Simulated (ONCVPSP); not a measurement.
## Pseudopotential generation, with input and output: Fr

System: francium (Fr, Z = 87), core [Xe] 4f14 5d10, reference valence 6s2 6p6 7p1, valence charge 9.
Method: ONCV potential, PBE, fully relativistic, made with ONCVPSP 4.0.1.

Results in brief:

- outcome: generated
- cutoffs needed: 4.1 Ha and 6.0 Ha (the cutoffs at which the residual kinetic energy of the hardest occupied pseudo-wave falls to 1 and 0.1 mHa per electron)
- ghost test: no bound ghost flagged; no localised positive-energy state flagged
- configuration tests: 2 of 4 tests not solved
- largest excitation error among the tests solved: +0.4 meV (all-electron minus pseudo) for 6s2 6p6 6d1 7p0
- range over which the phases arctan(r R′/R) at the test radius agree within 0.05 rad (a looser test near the poles than one of phase shifts): s: between about -1.2 and -0.6 Ha; p3/2: up to about 1.6 Ha; p1/2: up to about 1.7 Ha; d5/2: up to about 0.8 Ha; d3/2: up to about 0.7 Ha; f7/2: not judged, local potential alone; f5/2: not judged, local potential alone
- hardware: 1 CPU thread, shared host
- wall time: 9.6 s

Remarks:

Warnings of the program, in the generation or the tests: wellstate: moderately localized bound state found for n= 6 l= 2; psatom_r: WARNING lschvkbb convergence error n,l,kap,iter= 2 0 -1.

Input file:
```
# ATOM AND REFERENCE CONFIGURATION
# atsym  z   nc   nv     iexc    psfile
  Fr 87.00   13    3        4      upf
#
#   n    l    f
    1    0    2.00
    2    0    2.00
    2    1    6.00
    3    0    2.00
    3    1    6.00
    3    2   10.00
    4    0    2.00
    4    1    6.00
    4    2   10.00
    4    3   14.00
    5    0    2.00
    5    1    6.00
    5    2   10.00
    6    0    2.00
    6    1    6.00
    7    1    1.00
#
# PSEUDOPOTENTIAL AND OPTIMIZATION
# lmax
    2
#
#   l,   rc,      ep,       ncon, nbas, qcut
    0    2.95    0.00    4    8    3.10
    1    4.00    0.00    4    7    4.20
    2    3.90    0.02    3    6    2.20
#
# LOCAL POTENTIAL
# lloc, lpopt,  rc(5),   dvloc0
    4    4    2.45    1.00
#
# VANDERBILT-KLEINMAN-BYLANDER PROJECTORs
# l, nproj, debl
    0    1    1.30
    1    2    3.90
    2    1    1.10
#
# MODEL CORE CHARGE
# icmod, fcfact, rcfact
    0    0.00    0.00
#
# LOG DERIVATIVE ANALYSIS
# epsh1, epsh2, depsh
   -3.00    5.00    0.02
#
# OUTPUT GRID
# rlmax, drl
    6.00    0.01
#
# TEST CONFIGURATIONS
# ncnf
    4
# nvcnf
#   n    l    f
    4
    6    0    2.00
    6    1    6.00
    7    1    0.00
    7    0    1.00
#
    3
    6    0    2.00
    6    1    6.00
    7    1    0.00
#
    4
    6    0    2.00
    6    1    6.00
    7    1    0.00
    7    0    0.50
#
    4
    6    0    2.00
    6    1    6.00
    7    1    0.00
    6    2    1.00
#
```

Run as:
```bash
oncvpspr.x < Fr.dat > Fr.out
```

Output (extracts):
```
ONCVPSP  (Optimized Norm-Conservinng Vanderbilt PSeudopotential)
relativistic version 4.0.1

#   n    l    f        energy (Ha)
    1    0    2.00    -3.7195051D+03
    2    0    2.00    -6.7976226D+02
    2    1    6.00    -5.4715014D+02    -6.5409947D+02
    3    0    2.00    -1.6767567D+02
    3    1    6.00    -1.3180056D+02    -1.5606964D+02
    3    2   10.00    -1.0805979D+02    -1.1311436D+02
    4    0    2.00    -4.0596552D+01
    4    1    6.00    -2.9328699D+01    -3.5467889D+01
    4    2   10.00    -1.9930991D+01    -2.1072611D+01
    4    3   14.00    -8.8592631D+00    -9.1392173D+00
    5    0    2.00    -8.1656025D+00
    5    1    6.00    -4.9707663D+00    -6.2854324D+00
    5    2   10.00    -2.0831637D+00    -2.2655224D+00
    6    0    2.00    -1.0914841D+00
    6    1    6.00    -4.5517265D-01    -6.2388776D-01
    7    1    1.00    -4.4354170D-02    -5.2349932D-02

Reference configufation results
  iterations    27
  all-electron total energy (Ha)   -2.43286947D+04

Begin loop to  construct optimized pseudo wave functions
and semi-local pseudopoentials for all angular momenta

Calculating optimized projector #   1

 for l=   0

    Fraction of norm inside rc  0.964683
    Optimizing pswf for qcut=   3.11 a_B^-1,  ecut=   4.82 Ha
    Residual kinetic energy error=  1.30D-04 Ha

    Energy error per electron        Cutoff
         Ha          eV             Ha
         0.01000     0.27211        1.46
         0.00100     0.02721        3.23
         0.00010     0.00272        5.98
         0.00001     0.00027       19.25

Calculating optimized projector #   1

 for l=   1

    Fraction of norm inside rc  0.960265
    Optimizing pswf for qcut=   4.20 a_B^-1,  ecut=   8.81 Ha
    Residual kinetic energy error=  3.60D-08 Ha

    Energy error per electron        Cutoff
         Ha          eV             Ha
         0.01000     0.27211        2.21
         0.00100     0.02721        3.09
         0.00010     0.00272        3.66
         0.00001     0.00027        4.25

Calculating optimized projector #   2

 for l=   1

    Fraction of norm inside rc  0.036765
    Optimizing pswf for qcut=   4.20 a_B^-1,  ecut=   8.81 Ha
    Residual kinetic energy error=  2.20D-07 Ha

    Energy error per electron        Cutoff
         Ha          eV             Ha
         0.01000     0.27211        1.16
         0.00100     0.02721        2.10
         0.00010     0.00272        2.97
         0.00001     0.00027        6.51

Calculating optimized projector #   1

 for l=   1

    Fraction of norm inside rc  0.985518
    Optimizing pswf for qcut=   4.20 a_B^-1,  ecut=   8.81 Ha
    Residual kinetic energy error=  1.31D-08 Ha

    Energy error per electron        Cutoff
         Ha          eV             Ha
         0.01000     0.27211        3.02
         0.00100     0.02721        4.11
         0.00010     0.00272        5.08
         0.00001     0.00027        6.05

Calculating optimized projector #   2

 for l=   1

    Fraction of norm inside rc  0.064176
    Optimizing pswf for qcut=   4.20 a_B^-1,  ecut=   8.81 Ha
    Residual kinetic energy error=  2.99D-07 Ha

    Energy error per electron        Cutoff
         Ha          eV             Ha
         0.01000     0.27211        1.59
         0.00100     0.02721        2.75
         0.00010     0.00272        3.84
         0.00001     0.00027        6.38

WARNING wellstate: moderately localized bound state found for n= 6 l=  2
WARNING scattering state with energy  0.05000000
WARNING will be used for the first projector

   Wellstate for l =  2  n =  7 kap= -3
     eigenvalue =   0.0500
     asymptotic potential =   0.5500
     half-point radius = 20.9634

Calculating optimized projector #   1

 for l=   2

    Fraction of norm inside rc  0.209073
    Optimizing pswf for qcut=   2.20 a_B^-1,  ecut=   2.41 Ha
    Residual kinetic energy error=  4.45D-04 Ha

    Energy error per electron        Cutoff
         Ha          eV             Ha
         0.01000     0.27211        1.35
         0.00100     0.02721        2.21
         0.00010     0.00272        4.68
         0.00001     0.00027        9.39

   Wellstate for l =  2  n =  6 kap=  2
     eigenvalue =   0.0200

Calculating optimized projector #   1

 for l=   2

    Fraction of norm inside rc  0.367123
    Optimizing pswf for qcut=   2.20 a_B^-1,  ecut=   2.41 Ha
    Residual kinetic energy error=  7.14D-04 Ha

    Energy error per electron        Cutoff
         Ha          eV             Ha
         0.01000     0.27211        1.48
         0.00100     0.02721        2.44
         0.00010     0.00272        6.73
         0.00001     0.00027       10.39

Construct Vanderbilt / Kleinmman-Bylander projectors

B matrix Hermiticity error, ll=  1  kap= -2
   1   2    9.8461D-06

  Orthonormal projector coefficients  3.9679E-01 -1.2715E-01

B matrix Hermiticity error, ll=  1  kap=  1
   1   2    1.7371D-05

  Orthonormal projector coefficients  5.1325E-01 -3.2632E-01

 Orthonormal scalar projector coefficients, l =  1
  3.8674E-01 -1.2063E-01 -2.4880E-02  8.3824E-04

 Orthonormal spin-orbit projector coefficients, l =  1
  2.8800E-01 -2.5507E-01  2.4386E-02 -2.1725E-03

 Orthonormal scalar projector coefficients, l =  2
  6.2756E-01  2.9430E-03

 Orthonormal spin-orbit projector coefficients, l =  2
 -8.0372E-02  1.5320E-02

Pseudoatom total energy  -19.620280

Diagnostic tests using Vanderbilt-Kleinman-Bylander pseudopotentials
  relativistic with J = L +/- 1/2 projectors

   l  kap   rcore       rmatch      e in        delta e    norm test   slope test

   0  -1   2.9676341   3.0577379  -1.0914841   0.0000003   1.0000028   0.9999977

   1  -2   4.0022977   4.1238161  -0.4551727   0.0000000   1.0000614   1.0000610
   1   1   4.0022977   4.1238161  -0.6238878   0.0000002   1.0000791   1.0000753
   1  -2   4.0022977   4.1238161  -0.0443542   0.0000001   1.0000052   1.0000043
   1   1   4.0022977   4.1238161  -0.0523499   0.0000002   1.0000076   1.0000065

   2  -3   3.9076663   4.0263115   0.0500000  -0.0000215   0.9999855   0.9999855
   2   2   3.9076663   4.0263115  -0.0350883  -0.0000274   0.9999914   0.9999914

Diagnostic tests using Vanderbilt-Kleinman-Bylander pseudopotentials
  relativistic with scalar and spin-orbit non-local projectors

   l  kap   rcore       rmatch      e in        delta e    norm test   slope test

   0  -1   2.9676341   3.0577379  -1.0914841   0.0000003   1.0000028   0.9999977

   1  -2   4.0022977   4.1238161  -0.4551727   0.0000000   1.0000614   1.0000610
   1   1   4.0022977   4.1238161  -0.6238878   0.0000002   1.0000791   1.0000753
   1  -2   4.0022977   4.1238161  -0.0443542   0.0000001   1.0000052   1.0000043
   1   1   4.0022977   4.1238161  -0.0523499   0.0000002   1.0000076   1.0000065

   2  -3   3.9076663   4.0263115   0.0500000  -0.0000215   0.9999855   0.9999855
   2   2   3.9076663   4.0263115  -0.0350883  -0.0000274   0.9999914   0.9999914

Ghost test for J = L + 1/2

 Testing for bound ghosts
   n   l    E NL Schr. Eq   E Basis Diag.   E Cutoff

   1   0       -1.091484       -1.091480     21.67

   2   1       -0.455173       -0.455169     14.08
   3   1       -0.044354       -0.030540     14.08

   3   2       -0.035072       -0.029029      7.95

 Testing for highly-localized positive-energy ghosts
       l    <radius>/rc     E Basis Diag.   E Cutoff

Ghost test for J = L - 1/2

 Testing for bound ghosts
   n   l    E NL Schr. Eq   E Basis Diag.   E Cutoff

   1   0       -1.091484       -1.091480     21.67

   2   1       -0.623888       -0.623884     14.08
   3   1       -0.052350       -0.042945     14.08

   3   2       -0.039043       -0.034287      7.95

 Testing for highly-localized positive-energy ghosts
       l    <radius>/rc     E Basis Diag.   E Cutoff

Test configuration 0

   n   l kap    f        eae           eps        diff
   1   0  -1  2.0000-3719.50505558
   2   0  -1  2.0000 -679.76226094
   2   1  -2  4.0000 -547.15014205
   2   1   1  2.0000 -654.09946516
   3   0  -1  2.0000 -167.67566840
   3   1  -2  4.0000 -131.80056184
   3   1   1  2.0000 -156.06963541
   3   2  -3  6.0000 -108.05978866
   3   2   2  4.0000 -113.11436051
   4   0  -1  2.0000  -40.59655175
   4   1  -2  4.0000  -29.32869931
   4   1   1  2.0000  -35.46788921
   4   2  -3  6.0000  -19.93099111
   4   2   2  4.0000  -21.07261083
   4   3  -4  8.0000   -8.85926310
   4   3   3  6.0000   -9.13921728
   5   0  -1  2.0000   -8.16560251
   5   1  -2  4.0000   -4.97076630
   5   1   1  2.0000   -6.28543237
   5   2  -3  6.0000   -2.08316366
   5   2   2  4.0000   -2.26552244
   6   0  -1  2.0000   -1.09148415   -1.09148380    3.48E-07
   6   1  -2  4.0000   -0.45517265   -0.45517262    3.16E-08
   6   1   1  2.0000   -0.62388776   -0.62388760    1.52E-07
   7   1  -2  0.6667   -0.04435417   -0.04435410    6.50E-08
   7   1   1  0.3333   -0.05234993   -0.05234970    2.30E-07

    Total energies and differences
      AE_ref= -2.43286947E+04  AE_tst= -2.43286947E+04  dif=  0.00E+00
      PS_ref= -1.96202801E+01  PS_tst= -1.96202801E+01  dif=  2.49E-13
      PSP excitation error= -2.49E-13

Test configuration 1

psatom_r: WARNING lschvkbb convergence error n,l,kap,iter=   2   0  -1


ea(ii),et,emin,emax -2.183654E-01 -2.402019E-01 -2.402019E-01 -2.402019E-01
run_config_r: WARNING for fully non-local PS atom,
 WARNING no output for configuration 2

Test configuration 2

   n   l kap    f        eae           eps        diff
   1   0  -1  2.0000-3719.64655410
   2   0  -1  2.0000 -679.90366662
   2   1  -2  4.0000 -547.29154955
   2   1   1  2.0000 -654.24088617
   3   0  -1  2.0000 -167.81702665
   3   1  -2  4.0000 -131.94191827
   3   1   1  2.0000 -156.21099749
   3   2  -3  6.0000 -108.20114651
   3   2   2  4.0000 -113.25572010
   4   0  -1  2.0000  -40.73786991
   4   1  -2  4.0000  -29.47000982
   4   1   1  2.0000  -35.60920750
   4   2  -3  6.0000  -20.07229731
   4   2   2  4.0000  -21.21391969
   4   3  -4  8.0000   -9.00056522
   4   3   3  6.0000   -9.28052077
   5   0  -1  2.0000   -8.30680299
   5   1  -2  4.0000   -5.11192189
   5   1   1  2.0000   -6.42661914
   5   2  -3  6.0000   -2.22422376
   5   2   2  4.0000   -2.40660113
   6   0  -1  2.0000   -1.23194432   -1.23198563   -4.13E-05
   6   1  -2  4.0000   -0.59436658   -0.59435757    9.01E-06
   6   1   1  2.0000   -0.76383559   -0.76382540    1.02E-05
   7   1  -2  0.0000   -0.11838062   -0.11838062    0.00E+00
   7   1   1  0.0000   -0.13726697   -0.13726697    0.00E+00

    Total energies and differences
      AE_ref= -2.43286947E+04  AE_tst= -2.43286048E+04  dif=  8.99E-02
      PS_ref= -1.96202801E+01  PS_tst= -1.95303815E+01  dif=  8.99E-02
      PSP excitation error=  2.78E-06

Test configuration 3

psatom_r: WARNING lschvkbb convergence error n,l,kap,iter=   2   0  -1


ea(ii),et,emin,emax -2.183654E-01 -2.402019E-01 -2.402019E-01 -2.402019E-01
run_config_r: WARNING for fully non-local PS atom,
 WARNING no output for configuration 4

Test configuration 4

   n   l kap    f        eae           eps        diff
   1   0  -1  2.0000-3719.47599235
   2   0  -1  2.0000 -679.73257774
   2   1  -2  4.0000 -547.12046885
   2   1   1  2.0000 -654.06986937
   3   0  -1  2.0000 -167.64592279
   3   1  -2  4.0000 -131.77081817
   3   1   1  2.0000 -156.03989790
   3   2  -3  6.0000 -108.03001277
   3   2   2  4.0000 -113.08458450
   4   0  -1  2.0000  -40.56679038
   4   1  -2  4.0000  -29.29892842
   4   1   1  2.0000  -35.43812817
   4   2  -3  6.0000  -19.90120556
   4   2   2  4.0000  -21.04282895
   4   3  -4  8.0000   -8.82947332
   4   3   3  6.0000   -9.10942894
   5   0  -1  2.0000   -8.13571776
   5   1  -2  4.0000   -4.94085309
   5   1   1  2.0000   -6.25554238
   5   2  -3  6.0000   -2.05302373
   5   2   2  4.0000   -2.23542707
   6   0  -1  2.0000   -1.06049050   -1.06160808   -1.12E-03
   6   1  -2  4.0000   -0.42642351   -0.42677710   -3.54E-04
   6   1   1  2.0000   -0.59376576   -0.59429580   -5.30E-04
   7   1  -2  0.0000   -0.03389444   -0.11838062   -8.45E-02
   7   1   1  0.0000   -0.04070725   -0.13726697   -9.66E-02
   6   2  -3  0.6000   -0.02138412   -0.02135119    3.29E-05
   6   2   2  0.4000   -0.02422090   -0.02423246   -1.16E-05

    Total energies and differences
      AE_ref= -2.43286947E+04  AE_tst= -2.43286823E+04  dif=  1.24E-02
      PS_ref= -1.96202801E+01  PS_tst= -1.96078942E+01  dif=  1.24E-02
      PSP excitation error=  1.65E-05
```

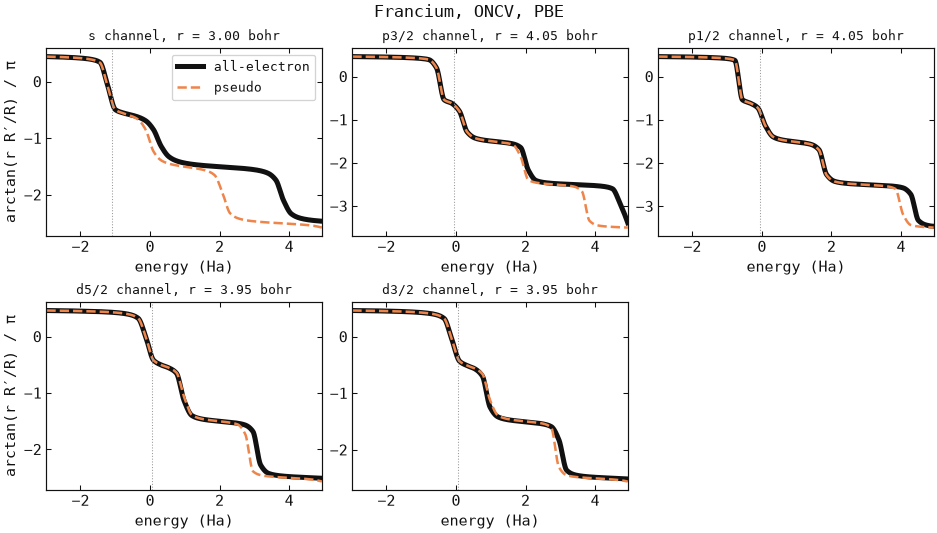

Figure 1. Unwrapped phase arctan(r R′/R) in units of π against energy, all-electron (solid) and pseudo (dashed); the pseudo phase is matched to the all-electron one at the reference energy. Here R(r) is the radial function. A near-vertical step is a level narrower than the spacing of the points behind the curves. The dotted line marks the reference energy of the channel. Not drawn: f7/2: not judged; f5/2: not judged.

- Range over which the phases agree within 0.05 rad: s: between about -1.2 and -0.6 Ha; p3/2: up to about 1.6 Ha; p1/2: up to about 1.7 Ha; d5/2: up to about 0.8 Ha; d3/2: up to about 0.7 Ha.
- Ghost states: Going away from the reference energies, the phases part by more than π/2 in: s at about 2.1 Ha (above its reference energy, pseudo phase lower); p3/2 at about 3.7 Ha (above its reference energy, pseudo phase lower); p1/2 at about 4.0 Ha (above its reference energy, pseudo phase lower); d5/2 at about 2.9 Ha (above its reference energy, pseudo phase lower). Such a step is either a state that only one of the two atoms has or an ordinary level shifted in energy. The separate test gives: no bound ghost flagged; no localised positive-energy state flagged.

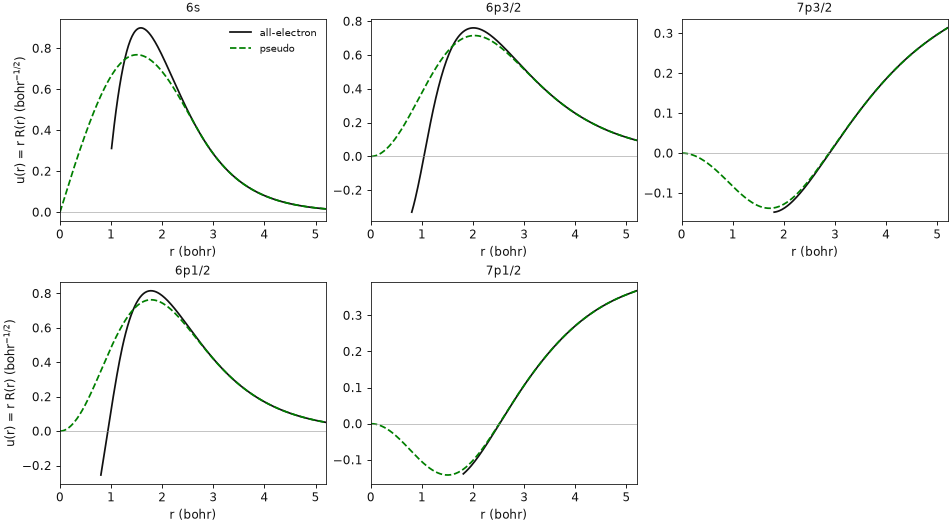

Figure 2. Partial waves u(r) = r R(r), all-electron (solid) and pseudo (dashed). The innermost oscillations of some all-electron curves aren't drawn. Reference configuration 6s2 6p6 7p1.

- Matching radii: 6s at 2.95 bohr; 6p3/2 at 4.00 bohr; 7p3/2 at 4.00 bohr; 6p1/2 at 4.00 bohr; 7p1/2 at 4.00 bohr. The curves merge smoothly, so the plot gives these only roughly.
- Nodes of the pseudo-waves: 6s has no node; 6p3/2 has no node; 7p3/2 has a node at about 2.9 bohr; 6p1/2 has no node; 7p1/2 has a node at about 2.5 bohr. A node in 7p3/2 and 7p1/2 is expected, since a lower shell of the same l is also in the valence and the two must stay orthogonal.

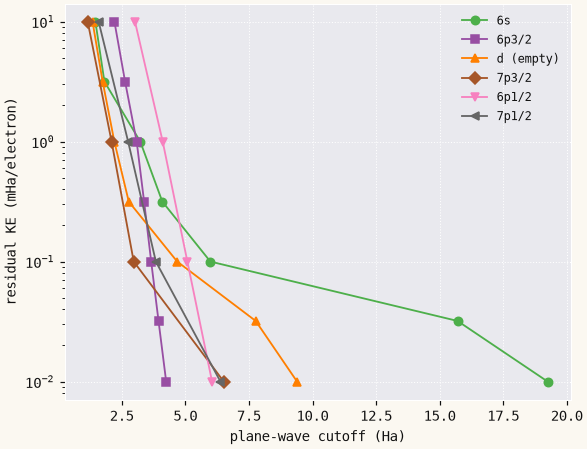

Figure 3. Residual kinetic energy of the pseudo-waves (the first of each channel, and further valence shells) beyond the plane-wave cutoff, as the generator prints it.

- Hardest wave at 1 mHa per electron: 6p1/2, with rc = 4.00 bohr and qcut = 4.2 1/bohr. The optimisation minimises, but can't always remove, the kinetic energy above qcut²/2 = 8.8 Ha, and a larger rc would as a rule soften the wave at some cost in transferability.
- Cutoffs for 1 mHa per electron: 6p1/2: 4.1 Ha; 6s: 3.2 Ha; 6p3/2: 3.1 Ha; 7p1/2: 2.8 Ha; d (empty): 2.2 Ha; 7p3/2: 2.1 Ha.
- Cutoffs for the occupied states: 4.1 Ha for 1 mHa and 6.0 Ha for 0.1 mHa per electron. The first is set by 6p1/2.
